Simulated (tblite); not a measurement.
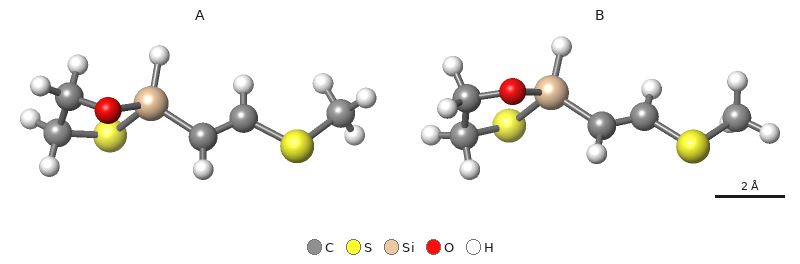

Two geometries of C5H10OS2Si, drawn at one scale. One is the start of a relaxation, the other its converged end. Style: ball-and-stick. Shown face on.

The calculation used GFN2-xTB geometry optimisation, gas phase (tblite). 

> Which one is relaxed?

Structure B is the relaxed one. After 153 geometry steps the energy has fallen by 0.831 eV. The atom that moves furthest after the best rigid fit is an H atom (1.08 Å). Largest moves by element: H 1.08 Å, O 0.63 Å, Si 0.41 Å, S 0.36 Å, C 0.33 Å. Some distances before and after: O–Si 1.745 → 1.629 Å, C–H 1.135 → 1.086 Å, C–S 1.779 → 1.746 Å, C–C 1.489 → 1.521 Å. Bond angles that change, for instance: Si–O–C 100.8° → 117.2°, C–S–C 106.2° → 100.0°, C–C–S 102.5° → 108.6°. Among other motions, torsion angles change about C–S by about 60°, C–O by about 35°, O–Si by about 25°. Cost: 2.8 s on 1 thread of Arm Neoverse N1 (shared host).
